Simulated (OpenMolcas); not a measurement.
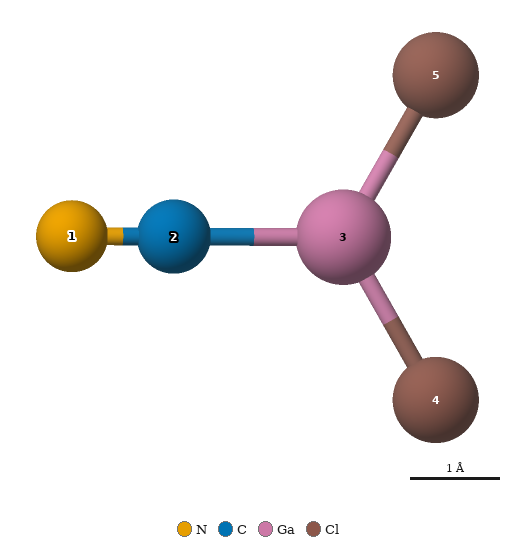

The structure (ball-and-stick view, seen on its broad side; atoms are numbered from 1 in the order of the input). Sticks mark near contacts. Bond lengths as drawn: Cl–Ga 2.11 Å, C–Ga 1.92 Å and C–N 1.15 Å.

## Energy and gradient calculation of CCl$_{2}$GaN

- system: CCl$_{2}$GaN, SMILES N#[C][Ga]([Cl])[Cl]
- method: CASSCF/ANO-S-VDZ (OpenMolcas 26.06)

The geometry comes from this level: PBE0-D4/def2-TZVP.

The input:
```
* CCl2GaN CASSCF

&GATEWAY
 BasisSet
 N.ANO-S-VDZ....
 N1 0.909600 -1.318100 1.914000 angstrom
 End of Basis
 BasisSet
 C.ANO-S-VDZ....
 C2 0.493500 -0.715000 1.025200 angstrom
 End of Basis
 BasisSet
 Ga.ANO-S-VDZ....
 Ga3 -0.199400 0.288700 -0.455700 angstrom
 End of Basis
 BasisSet
 Cl.ANO-S-VDZ....
 Cl4 -1.735500 -0.526200 -1.643200 angstrom
 Cl5 0.581700 2.197000 -0.881800 angstrom
 End of Basis
 RICD

&SEWARD

&RASSCF
 FileOrb=$CurrDir/step2.RasOrb
 Spin=1
 Nactel=4 0 0
 Inactive=37
 Ras2=5
 OrbListing=Nothing

&ALASKA
```

Run on 1 thread of Intel Xeon @ 2.50GHz (Skylake/Cascade Lake), 96 GiB of memory available, shared host.

Launch command:
```bash
export MOLCAS_MEM=1860
pymolcas step11.input > step11.log
```

Log:
```
--- Start Module: gateway ---

                                              &GATEWAY

                       available to each process: 1.9 GB of memory, 1 thread

++    Symmetry information:
      ---------------------

                    Character Table for C1

                             E
                    a        1  x, y, xy, Rz, z, xz, Ry, yz, Rx, I
--

++    Basis set information:
      ----------------------

      Basis set label: N.ANO-S...3S2P.

      Electronic valence basis set:
      ------------------
      Associated Effective Charge   7.000000 au
      Associated Actual Charge      7.000000 au
      Nuclear Model: Point charge

      Shell  nPrim  nBasis  Cartesian Spherical Contaminant
         s      10       3        X
         p       6       2        X

      Basis set label: C.ANO-S...3S2P.

      Electronic valence basis set:
      ------------------
      Associated Effective Charge   6.000000 au
      Associated Actual Charge      6.000000 au
      Nuclear Model: Point charge

      Shell  nPrim  nBasis  Cartesian Spherical Contaminant
         s      10       3        X
         p       6       2        X

      Basis set label: GA.ANO-S...5S4P1D.

      Electronic valence basis set:
      ------------------
      Associated Effective Charge  31.000000 au
      Associated Actual Charge     31.000000 au
      Nuclear Model: Point charge

      Shell  nPrim  nBasis  Cartesian Spherical Contaminant
         s      17       5        X
         p      15       4        X
         d       9       1                 X

      Basis set label: CL.ANO-S...4S3P.

      Electronic valence basis set:
      ------------------
      Associated Effective Charge  17.000000 au
      Associated Actual Charge     17.000000 au
      Nuclear Model: Point charge

      Shell  nPrim  nBasis  Cartesian Spherical Contaminant
         s      13       4        X
         p      10       3        X
--

++    Molecular structure info:
      -------------------------

                    ************************************************
                    **** Cartesian Coordinates / bohr, angstrom ****
                    ************************************************

     Center  Label                x              y              z                     x              y              z
        1      N1               1.718895      -2.490848       3.616936              0.909600      -1.318100       1.914000
        2      C2               0.932580      -1.351154       1.937347              0.493500      -0.715000       1.025200
        3      GA3             -0.376811       0.545564      -0.861148             -0.199400       0.288700      -0.455700
        4      CL4             -3.279620      -0.994374      -3.105198             -1.735500      -0.526200      -1.643200
        5      CL5              1.099254       4.151728      -1.666360              0.581700       2.197000      -0.881800

                    ***************************************
                    *    InterNuclear Distances / bohr    *
                    ***************************************

               1 N1            2 C2            3 GA3           4 CL4           5 CL5
    1 N1       0.000000
    2 C2       2.176743        0.000000
    3 GA3      5.802156        3.625413        0.000000
    4 CL4      8.509504        6.580059        3.979129        0.000000
    5 CL5      8.510053        6.579985        3.978889        6.908484        0.000000

                    *******************************************
                    *    InterNuclear Distances / angstrom    *
                    *******************************************

               1 N1            2 C2            3 GA3           4 CL4           5 CL5
    1 N1       0.000000
    2 C2       1.151883        0.000000
    3 GA3      3.070369        1.918486        0.000000
    4 CL4      4.503036        3.482017        2.105664        0.000000
    5 CL5      4.503326        3.481978        2.105537        3.655812        0.000000
--

            Nuclear Potential Energy            473.69274330 au

--- Stop Module: gateway /rc=_RC_ALL_IS_WELL_ ---
--- Module gateway spent 2 seconds ---

--- Start Module: seward ---

                                              &SEWARD

                       available to each process: 1.9 GB of memory, 1 thread

               SEWARD will generate:
                  Multipole Moment integrals up to order  2
                  Kinetic Energy integrals
                  Nuclear Attraction integrals (point charge)
                  One-Electron Hamiltonian integrals
                  Velocity integrals
                  Orbital angular momentum around ( -0.4061   0.5879  -0.9239 )
                  Velocity quadrupole around ( -0.4061   0.5879  -0.9239 )
                  RI decomposed two-electron repulsion integrals stored Cholesky style
                   - acCD auxiliary basis
                   - CD Threshold:   1.00E-04

                   Integrals are discarded if absolute value <: 1.00E-14
                   Integral cutoff threshold is set to       <: 1.00E-16

            Nuclear Potential Energy            473.69274330 au

      Basis set specifications :
      Symmetry species         a
      Basis functions           66

--- Stop Module: seward /rc=_RC_ALL_IS_WELL_ ---
--- Module seward spent 1 second ---

--- Start Module: rasscf ---

                                              &RASSCF

                       available to each process: 1.9 GB of memory, 1 thread

      Header of the ONEINT file:
      --------------------------

      OrdInt status: non-squared

      Cartesian coordinates in angstrom:
      -----------------------------------------------------
      No.  Label        X            Y            Z
      -----------------------------------------------------
       1   N1         0.90960000  -1.31810000   1.91400000
       2   C2         0.49350000  -0.71500000   1.02520000
       3   GA3       -0.19940000   0.28870000  -0.45570000
       4   CL4       -1.73550000  -0.52620000  -1.64320000
       5   CL5        0.58170000   2.19700000  -0.88180000
      -----------------------------------------------------
      Nuclear repulsion energy =  473.69274330

++    Wave function specifications:
      -----------------------------

      Number of closed shell electrons          74
      Number of electrons in active shells       4
      Max number of holes in RAS1 space          0
      Max nr of electrons in RAS3 space          0
      Number of inactive orbitals               37
      Number of active orbitals                  5
      Number of secondary orbitals              24
      Spin quantum number                      0.0
      State symmetry                             1
--

++    Orbital specifications:
      -----------------------

      Symmetry species                           1
                                                 a
      Frozen orbitals                            0
      Inactive orbitals                         37
      Active orbitals                            5
      RAS1 orbitals                              0
      RAS2 orbitals                              5
      RAS3 orbitals                              0
      Secondary orbitals                        24
      Deleted orbitals                           0
      Number of basis functions                 66
--

++    CI expansion specifications:
      ----------------------------

      Number of CSFs                            50
      Number of spin combinations               55
      Number of determinants                   100
      Number of root(s) required                 1
      Root chosen for geometry opt.              1
      CI root used                               1

      highest root included in the CI            1
      max. size of the explicit Hamiltonian     50
--

++    Optimization specifications:
      ----------------------------

      RASSCF algorithm: LK RI/DF
      Maximum number of macro iterations       200
      Maximum number of SX iterations          100
      Threshold for RASSCF energy            1.000E-08
      Threshold for max MO rotation          1.000E-01
      Threshold for max BLB element          1.000E-04
      Level shift parameter                  5.000E-01
      Make Quasi-Newton update
--

      The MO-coefficients are taken from the file:
      step2.RasOrb
      Title: RASSCF average (pseudo-natural) orbitals

      Total molecular charge    0.00

      ************************************************************************************************************************
      *                                            Wave function control section                                             *
      ************************************************************************************************************************

                                         RASSCF iterations: Energy and convergence statistics
                                         ----------------------------------------------------

          iter iter root      energy       change     param      element    value   shift minimum  type update hh:mm:ss
 Nr of preliminary CI iterations:   1
      Total energies have been shifted. Add                -2000.00 au
        1   1    4    1  -934.64678260    0.00E+00   5.10E-05   29  63 1 -3.69E-06   0.00   0.00    SX    NO    0:00:00
        2   1    4    1  -934.64678260   -3.47E-10  -3.11E-05   27  65 1  2.35E-06   0.00   0.00    SX    NO    0:00:00
        3   1    4    1  -934.64678260   -1.52E-10   3.03E-05   27  65 1 -2.70E-06   0.00   0.00    SX    NO    0:00:00
        4   1    4    1  -934.64678261   -1.03E-10   3.05E-05   27  65 1  2.70E-06   0.00   0.00    SX    NO    0:00:00
      Convergence after  4 iterations
        5   1    4    1  -934.64678261   -8.00E-11   3.05E-05   27  65 1 -2.92E-06   0.00   0.00    SX    NO    0:00:00

      ************************************************************************************************************************
                                                      Wave function printout:
                       occupation of active orbitals, and spin coupling of open shells (u,d: Spin up or down)
      ************************************************************************************************************************

      Note: transformation to natural orbitals
      has been made, which may change the order of the CSFs.

      printout of CI-coefficients larger than  0.05 for root  1
      energy=   -2934.646783
      conf/sym  11111     Coeff  Weight
             1  22000  -0.99122 0.98252
            10  20020   0.08369 0.00700
            15  udud0   0.05567 0.00310
            20  02200   0.05453 0.00297
            26  uudd0  -0.05860 0.00343

      Natural orbitals and occupation numbers for root  1
      sym 1:   1.986622   1.978157   0.013131   0.021255   0.000836

      ************************************************************************************************************************
      *                                                    Final results                                                     *
      ************************************************************************************************************************

++    Final optimization conditions:
      ------------------------------

      Average CI energy                           -2934.64678261
      RASSCF energy for state  1                  -2934.64678261
      Super-CI energy                                -0.00000000
      RASSCF energy change                           -0.00000000
      Max change in MO coefficients               5.984E-05
      Max non-diagonal density matrix element     3.053E-05
      Maximum BLB matrix element                 -2.919E-06
      (orbital pair  27,  65 in symmetry   1)
      Norm of electronic gradient            8.425E-06
--

      Final state energy(ies):
      ------------------------

::    RASSCF root number  1 Total energy:  -2934.64678261
      Von Neumann Entropy (Root   1) =  0.14726

      Mulliken population analysis for root number:  1
      -----------------------------------------------

++    Molecular charges:
      ------------------

      Mulliken charges per centre
      ---------------------------

                N1      C2      GA3     CL4     CL5
      Total    7.0569  6.3184 29.9900 17.2889 17.3457

      N-E     -0.0569 -0.3184  1.0100 -0.2889 -0.3457

      Total electronic charge=   78.000000

      Total            charge=   -0.000000
--

      Expectation values of various properties for root number:  1
      -----------------------------------------------------------

++    Molecular properties:
      ---------------------

      Charge (e):
                      =   -0.0000
      Dipole Moment (debye):
      Origin of the operator (angstrom)=   -0.2149    0.3111   -0.4889
                   X= -6.6535E-01               Y=  2.8035E-01               Z= -9.4994E-01           Total=  1.1932E+00
      Quadrupole Moment (debye*angstrom):
      Origin of the operator (angstrom)=   -0.2149    0.3111   -0.4889
                  XX= -5.7868E+01              XY= -2.0545E+00              XZ= -6.8618E+00              YY= -6.3280E+01
                  YZ=  6.4021E+00              ZZ= -6.2821E+01
      In traceless form (debye*angstrom)
                  XX=  5.1830E+00              XY= -3.0817E+00              XZ= -1.0293E+01              YY= -2.9356E+00
                  YZ=  9.6031E+00              ZZ= -2.2474E+00
--

      LoProp population analysis for root number:  1
      -----------------------------------------------

++    LoProp analysis:
      ----------------

++    Static properties:
      ------------------

      LoProp Charges per center

                   N1       C2       GA3      CL4      CL5
      Nuclear      7.0000   6.0000  31.0000  17.0000  17.0000
      Electronic  -7.1397  -6.2237 -30.0909 -17.2478 -17.2979

      Total       -0.1397  -0.2237   0.9091  -0.2478  -0.2979
--

      Natural Bond Order analysis for root number:  1

++    Natural Bond Order analysis
      ---------------------------
      Based on LoProp computed density
      -------------------------------------------------------------------------------------
      Atom A       Atom B       Bond Order
      -------------------------------------------------------------------------------------
      NBO located      0.997 non-bonded electrons on atom N1
      NBO located      1.008 non-bonded electrons on atom C2
      NBO located      0.989 non-bonded electrons on atom C2
      NBO located      0.994 non-bonded electrons on atom GA3
      NBO located      1.002 non-bonded electrons on atom GA3
      NBO located      0.999 non-bonded electrons on atom GA3
      NBO located      0.998 non-bonded electrons on atom GA3
      NBO located      0.998 non-bonded electrons on atom GA3
      NBO located      0.998 non-bonded electrons on atom GA3
      NBO located      0.998 non-bonded electrons on atom GA3
      NBO located      0.998 non-bonded electrons on atom GA3
      NBO located      0.999 non-bonded electrons on atom GA3
      NBO located      1.000 non-bonded electrons on atom GA3
      NBO located      1.000 non-bonded electrons on atom GA3
      NBO located      1.000 non-bonded electrons on atom GA3
      NBO located      1.000 non-bonded electrons on atom GA3
      NBO located      1.000 non-bonded electrons on atom GA3
      NBO located      1.005 non-bonded electrons on atom CL4
      NBO located      0.999 non-bonded electrons on atom CL4
      NBO located      1.000 non-bonded electrons on atom CL4
      NBO located      1.000 non-bonded electrons on atom CL4
      NBO located      1.000 non-bonded electrons on atom CL4
      NBO located      1.000 non-bonded electrons on atom CL4
      NBO located      0.999 non-bonded electrons on atom CL5
      NBO located      0.999 non-bonded electrons on atom CL5
      NBO located      1.000 non-bonded electrons on atom CL5
      NBO located      1.000 non-bonded electrons on atom CL5
      NBO located      1.000 non-bonded electrons on atom CL5
      NBO located      1.000 non-bonded electrons on atom CL5
      The remaining   11.461 electrons are to be considered as diffuse
--

--

      Average orbitals are written to the RASORB file
      Natural orbitals for root   1 are written to the RASORB.1 file
      Spin density orbitals for root   1 are written to the SPDORB.1 file

--- Stop Module: rasscf /rc=_RC_ALL_IS_WELL_ ---
--- Module rasscf spent 2 seconds ---

--- Start Module: alaska ---

                                              &ALASKA

                       available to each process: 1.9 GB of memory, 1 thread

                     Threshold for contributions to the gradient: 1.000E-07

                    ********************************************
                    * Symmetry Adapted Cartesian Displacements *
                    ********************************************

           Irreducible representation : a
           Basis function(s) of irrep: x, y, xy, Rz, z, xz, Ry, yz, Rx, I

 Basis Label        Type   Center Phase
   1   N1           x         1     1
   2   N1           y         1     1
   3   N1           z         1     1
   4   C2           x         2     1
   5   C2           y         2     1
   6   C2           z         2     1
   7   GA3          x         3     1
   8   GA3          y         3     1
   9   GA3          z         3     1
  10   CL4          x         4     1
  11   CL4          y         4     1
  12   CL4          z         4     1
  13   CL5          x         5     1
  14   CL5          y         5     1
  15   CL5          z         5     1

                     No automatic utilization of translational and rotational invariance of the energy is employed.

 RI-ERI gradients!

 **************************************************
 *              Molecular gradients               *
 **************************************************

  Irreducible representation: a
 ------------------------------------------------------------------------------------------
                              X                       Y                       Z
 ------------------------------------------------------------------------------------------
  N1               -1.25219011207811E-03    1.96310785613996E-03   -2.79387624312477E-03
  C2               -4.38537582532650E-04   -1.11782055112641E-04   -3.98184051043415E-04
  GA3              -1.43080210066611E-02    1.32243154688814E-02   -2.54190423189335E-02
  CL4               2.84113498354515E-02    1.49795192502786E-02    2.20268276747113E-02
  CL5              -1.24126011341694E-02   -3.00551605201420E-02    6.58427493834068E-03
 ------------------------------------------------------------------------------------------

--- Stop Module: alaska /rc=_RC_ALL_IS_WELL_ ---
--- Module alaska spent 2 seconds ---

.##################.
.# Happy landing! #.
.##################.

    Timing: Wall=9.11 User=8.35 System=0.75
```

Summary:

```csv
quantity,value
outcome,converged
total energy,−2934.646783 hartree
CASSCF energy,−2934.646783 hartree
basis functions,66
largest force,2.003 eV/Å
wall time,9.6 s
peak memory,0.14 GiB
```
